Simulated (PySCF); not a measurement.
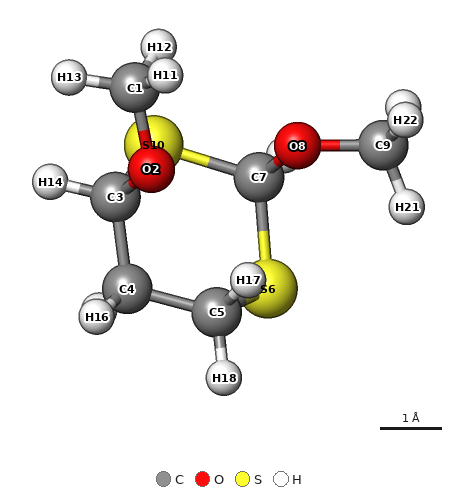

**Figure 1.** The input geometry (ball-and-stick view, seen at a tilt; atoms are numbered from 1 in the order of the input).

## NMR shielding calculation, with input and output: C$_{6}$H$_{12}$O$_{2}$S$_{2}$

System: C$_{6}$H$_{12}$O$_{2}$S$_{2}$.
Method: GIAO CAM-B3LYP/6-31G* NMR shielding, non-relativistic, gas phase (PySCF 2.14.0).

The geometry comes from this level: GFN2-xTB. Figures and captions count atoms from 1; the log counts them from 0 in places.

Input:
```
{"job": {"xc": "CAM-B3LYP", "basis": "6-31G*", "kind": "nmr", "pop": true}, "charge": 0, "multiplicity": 1}
C     -1.998066     1.441985     1.021661
O     -1.475520     0.160249     0.765324
C     -1.518561    -0.230811    -0.556681
C     -1.130239    -1.701361    -0.661634
C      0.243977    -1.972405    -0.070762
S      1.576127    -1.365928    -1.152493
C      1.200956     0.426537    -1.017822
O      1.299973     0.892943     0.270743
C      2.623727     1.022001     0.738274
S     -0.448387     0.814720    -1.660868
H     -1.928356     1.589211     2.096672
H     -1.414739     2.210352     0.505350
H     -3.044287     1.508814     0.700484
H     -2.514643    -0.064798    -0.997602
H     -1.160404    -2.005694    -1.709287
H     -1.871609    -2.277800    -0.102744
H      0.349381    -1.480496     0.896024
H      0.423182    -3.040980     0.031902
H      1.904430     0.914251    -1.705769
H      3.180776     1.745339     0.132704
H      3.143033     0.058399     0.711491
H      2.548840     1.374856     1.764183
```

The first line tells a small driver script what to run in PySCF; the rest is the geometry in Å.

Run on 1 CPU thread, shared host.

Launched with:
```bash
OMP_NUM_THREADS=1 python <driver script> task.json out
```

What the program printed:
```
coarse grid: 19376 points
cycle   1  E = -1182.4102203519  dE =  1.699e+00  |g| = 8.034e-01  |ddm| = 4.423e+00
cycle   2  E = -1182.3727781362  dE =  3.744e-02  |g| = 9.780e-01  |ddm| = 1.359e+00
cycle   3  E = -1182.5462579551  dE = -1.735e-01  |g| = 7.616e-02  |ddm| = 7.328e-01
cycle   4  E = -1182.5473903099  dE = -1.132e-03  |g| = 3.696e-02  |ddm| = 1.356e-01
cycle   5  E = -1182.5477455688  dE = -3.553e-04  |g| = 1.024e-02  |ddm| = 5.426e-02
cycle   6  E = -1182.5477710675  dE = -2.550e-05  |g| = 2.703e-03  |ddm| = 1.408e-02
cycle   7  E = -1182.5477733269  dE = -2.259e-06  |g| = 7.481e-04  |ddm| = 4.988e-03
final grid: 177624 points
cycle   8  E = -1182.4368603434  dE = -2.740e-05  |g| = 4.485e-03  |ddm| = 1.599e-02
cycle   9  E = -1182.4368613010  dE = -9.576e-07  |g| = 4.256e-03  |ddm| = 8.578e-03
cycle  10  E = -1182.4368657598  dE = -4.459e-06  |g| = 4.039e-04  |ddm| = 4.097e-03
cycle  11  E = -1182.4368657965  dE = -3.669e-08  |g| = 1.751e-04  |ddm| = 6.053e-04
cycle  12  E = -1182.4368658040  dE = -7.529e-09  |g| = 4.009e-05  |ddm| = 2.014e-04
cycle  13  E = -1182.4368658044  dE = -4.297e-10  |g| = 1.272e-05  |ddm| = 6.731e-05
```

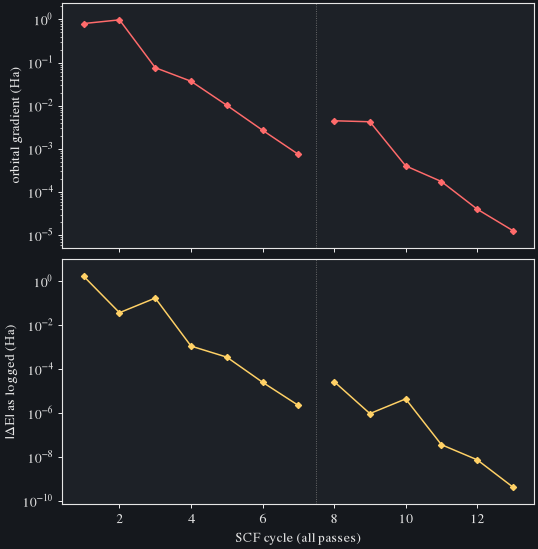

**Figure 2.** Convergence of the self-consistent field: orbital gradient and size of the energy change against the SCF cycle. The dotted line marks the change from a coarse to the final integration grid. The first 7 cycles use a coarse grid, the final grid takes over at cycle 8, and the field converges after 13 cycles in all.

```
converged SCF energy = -1182.4368658044

GIAO shielding tensors (ppm)
atom      isotropic    diamagn.    paramagn.     s11        s22        s33       span
  0 C      140.406     244.361    -103.955    109.182    122.831    189.205     80.023
  1 O      290.302     395.353    -105.051    259.681    284.597    326.629     66.948
  2 C      112.986     242.073    -129.087     80.630    108.182    150.147     69.516
  3 C      159.859     244.453     -84.594    146.089    151.858    181.632     35.543
  4 C      173.608     248.458     -74.850    162.608    172.253    185.962     23.355
  5 S      484.888    1056.088    -571.200    289.608    531.987    633.069    343.461
  6 C      108.887     246.276    -137.389     76.683     99.541    150.436     73.753
  7 O      289.357     396.808    -107.451    253.316    302.902    311.853     58.538
  8 C      141.193     243.847    -102.654    108.971    122.421    192.187     83.216
  9 S      434.408    1056.735    -622.326    182.497    484.213    636.515    454.018
 10 H       28.782      29.680      -0.898     24.913     26.465     34.967     10.054
 11 H       28.097      29.302      -1.204     23.961     27.835     32.495      8.534
 12 H       29.526      29.032       0.494     25.420     26.762     36.395     10.975
 13 H       27.930      29.867      -1.937     24.370     26.278     33.143      8.772
 14 H       29.975      29.439       0.536     27.303     28.035     34.588      7.285
 15 H       30.214      29.471       0.742     26.108     28.318     36.216     10.108
 16 H       28.406      31.515      -3.109     26.256     27.502     31.461      5.205
 17 H       30.439      29.875       0.564     24.247     28.518     38.552     14.305
 18 H       27.566      29.772      -2.206     24.786     25.953     31.958      7.172
 19 H       29.531      28.759       0.771     25.343     26.878     36.371     11.028
 20 H       28.660      28.840      -0.181     24.340     27.597     34.042      9.702
 21 H       28.882      29.463      -0.582     24.465     26.845     35.335     10.871
```

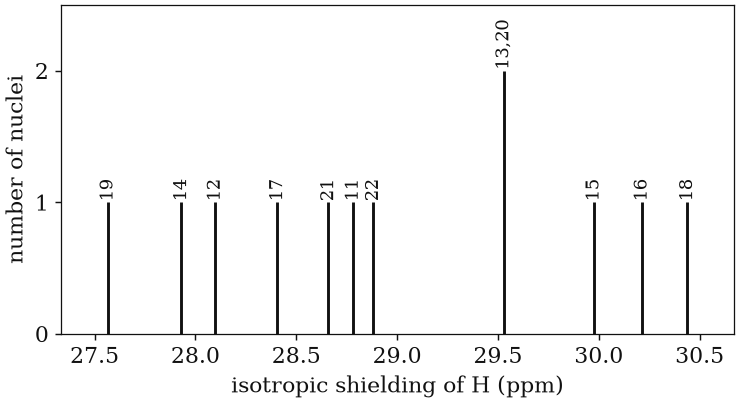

**Figure 3.** Isotropic shieldings of the hydrogen nuclei in this fixed geometry, labelled by atom number; shielding grows to the right, so chemical shift grows to the left. The least shielded is H19 (27.6 ppm), the most shielded H18 (30.4 ppm).

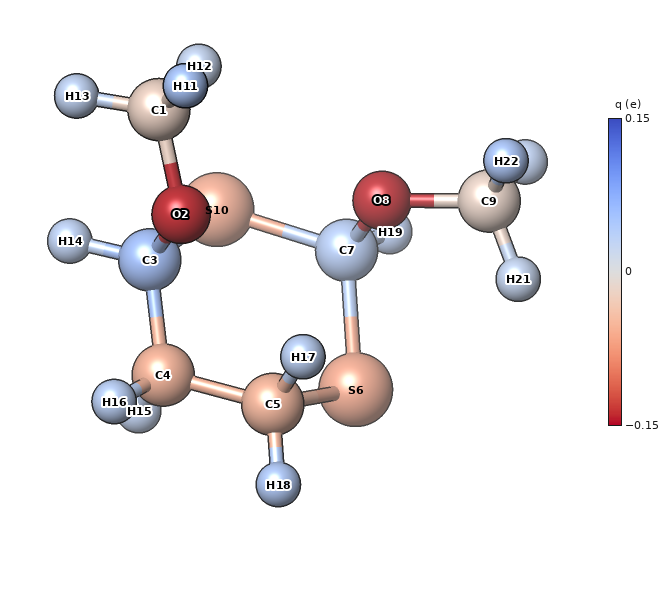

**Figure 4.** Hirshfeld charges, as the colour of each atom (ball-and-stick view, seen at a tilt; atoms are numbered from 1 in the order of the input). By element: C −0.06 to +0.06, O −0.14, S −0.07 and H +0.03 to +0.05 e.

Summary:

- outcome: converged
- total energy: −1182.436866 hartree
- HOMO: −7.28 eV
- LUMO: 1.95 eV
- dipole moment: 1.51 D
- isotropic shielding, C: 108.9 to 173.6 ppm
- isotropic shielding, O: 289.4 to 290.3 ppm
- isotropic shielding, S: 434.4 to 484.9 ppm
- isotropic shielding, H: 27.6 to 30.4 ppm
- wall time: 48 s
- peak memory: 0.95 GiB

Hardware: one thread of Arm Neoverse V1. The machine was shared with other jobs.
